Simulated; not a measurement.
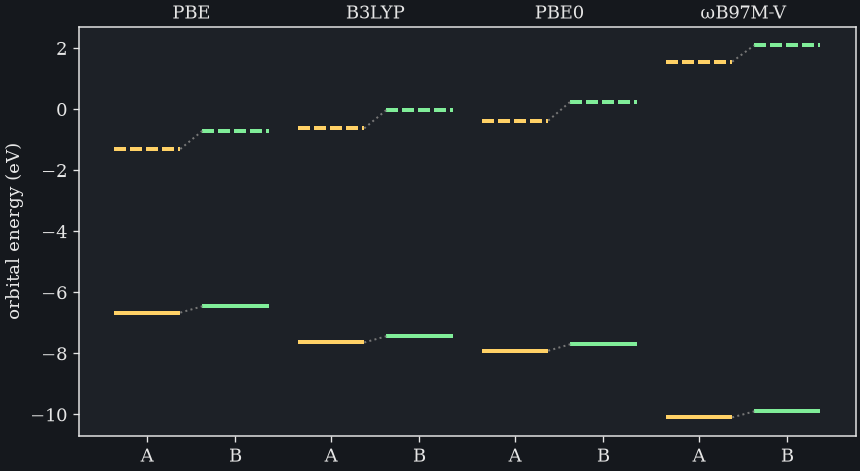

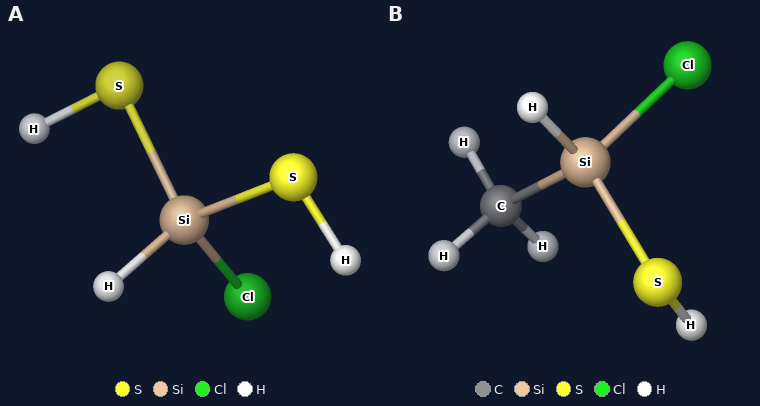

One change: A, SiH₃S₂Cl (SMILES S[SiH](S)Cl), becomes B, CH₅ClSSi (SMILES C[Si@@H](S)Cl). SH on Si is replaced by CH₃. HOMO (solid) and LUMO (dashed) computed in def2-TZVPP at PBE0-D4/def2-TZVP geometries, both minima by their frequencies, gas phase. Empty levels above zero depend strongly on the basis.

What does the change do to HOMO and LUMO?

Answer. PBE: the HOMO rises by 0.21 eV, the LUMO rises by 0.60 eV, and the separation goes from 5.36 to 5.75 eV. B3LYP: the HOMO rises by 0.20 eV, the LUMO rises by 0.60 eV, and the separation goes from 7.01 to 7.41 eV. PBE0: the HOMO rises by 0.21 eV, the LUMO rises by 0.62 eV, and the separation goes from 7.54 to 7.94 eV. ωB97M-V: the HOMO rises by 0.20 eV, the LUMO rises by 0.54 eV, and the separation goes from 11.65 to 11.99 eV.

Do the functionals agree on the effect?

Answer. They agree on the direction for both levels; the HOMO shift lies between 0.20 and 0.21 eV and the LUMO shift between 0.54 and 0.62 eV, while the separations themselves differ by up to 6.3 eV between functionals.
